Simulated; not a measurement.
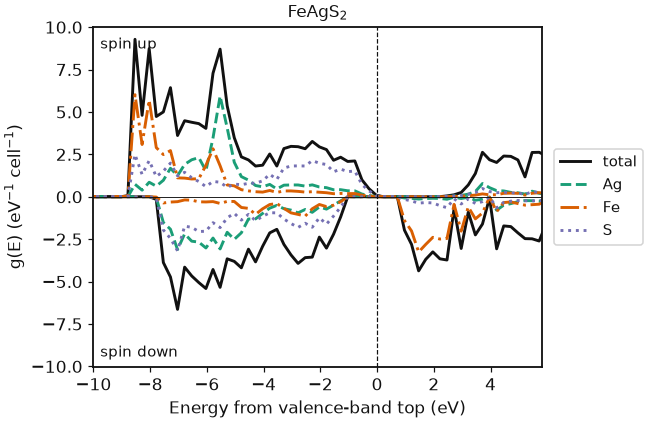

Density of states. Energies are counted from the top of the valence band. The partial curves are projected on Löwdin-orthogonalised atomic shells; they sum to less than the total at higher energies, where shells without a projector contribute. Spin-down states are drawn negative.

Structure: FeAgS₂, space group P1, 8 atoms in the cell, a distorted cell, cell charge −2 e.

Level of theory: DFT with r2SCAN, PAW plane waves, Ueff = 4.71 eV on Fe d, spin-polarised, 4×4×4 k mesh, Fermi-Dirac smearing of 0.1 eV.

**Is there a gap at the Fermi level, and how wide?**

There is a gap; over the k points computed it is 0.80 eV.

**What do the unequal spin channels mean for the moment?**

The two spin channels differ: the cell has a net moment of 8.0 μB, with spin up in the majority.

Gaps of Fe, Co and Ni magnets come out somewhat low on these PAW datasets. This magnetic state lies 45 meV an atom above the lowest one found. The cell carries a charge of -2 e on a uniform background.

Time and hardware: the run behind this (8 atoms in its input) took 8.4 min on one thread (processor not recorded). The program was a development build.
